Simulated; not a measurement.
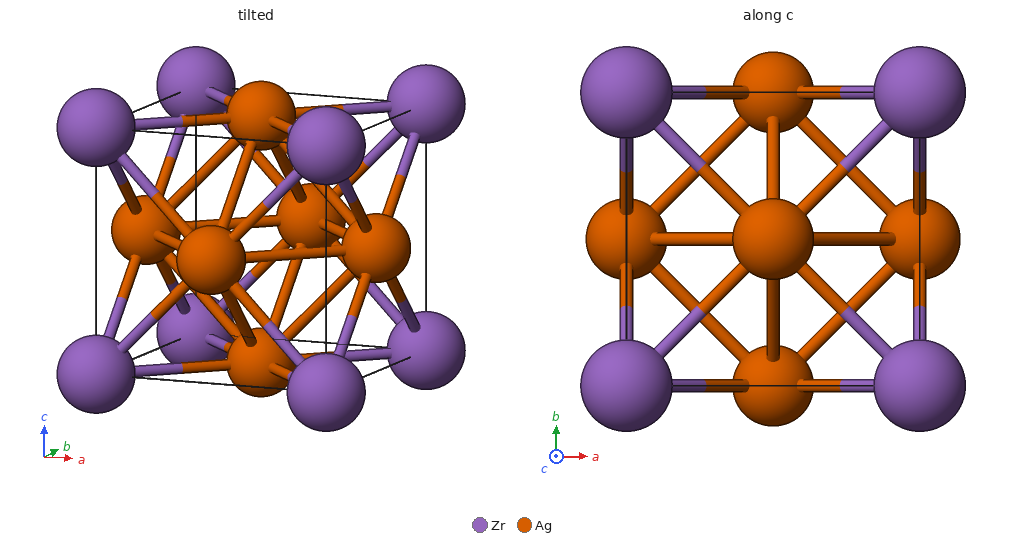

An orthographic ball-and-stick view of the structure, slightly off an axis and along the c axis. The conventional unit cell is outlined; an atom on or near a face, edge or corner is repeated at each equivalent position.

ZrAg₃, Cu₃Au (L1₂) type, space group Pm-3m (No. 221), a = 4.273 Å, b = 4.273 Å, c = 4.273 Å, α = 90.00°, β = 90.00°, γ = 90.00°. It derives from a structure type filled with these elements by a generator (whether the compound takes this form wasn't checked). Earlier steps of the study, as a rule a relaxation of our own, may have changed the cell and positions, so they can lie some per cent off the listed ones. A calculation with the program used it as input.

This one geometry was computed with an electronic-structure code (DFT, plane waves, PAW) at five levels of theory: PBEsol, LDA, r2SCAN, PBE with spin-orbit coupling and PBE.

### Which level gives the highest pressure at this volume, and what does that say about its equilibrium volume?

Highest: PBE with spin-orbit coupling (-0.1 GPa) and PBE (0.0 GPa), which points to the largest equilibrium volume. Lowest, with the smallest volume: LDA (-9.1 GPa). Levels within 0.5 GPa of each other can't be told apart.

### How does the band gap change with the level of theory?

All levels give a metal.

### Collect the results in a table.

| level | cutoff (eV) | k-mesh of the run's cell | gap (eV) | pressure (GPa) |
| --- | --- | --- | --- | --- |
| PBEsol | 420 | 8×8×8 | metal | -5.5 |
| LDA | 420 | 8×8×8 | metal | -9.1 |
| r2SCAN | 500 | 8×8×8 | metal | -2.2 |
| PBE with spin-orbit coupling | 420 | 8×8×8 | metal | -0.1 |
| PBE | 420 | 8×8×8 | metal | 0.0 |

Gaps are taken on the k-mesh, the band path or extra points of each run.

Wall time of the runs with 4 atoms in the input: PBE single point, 2.6 s; LDA single point, 3.3 s; PBEsol single point, 3.3 s; r2SCAN single point, 7.9 s; PBE single point with spin-orbit coupling, 34 s. They ran on 2 threads of Arm Neoverse V2. Launch command: `dft run input.yaml --threads 2 --pin off --max-ram 2662MiB --backend cpu --events-out ev --progress --plain --runs-dir out`. This isn't a like-for-like benchmark. The hosts were shared, and the program was a development build.
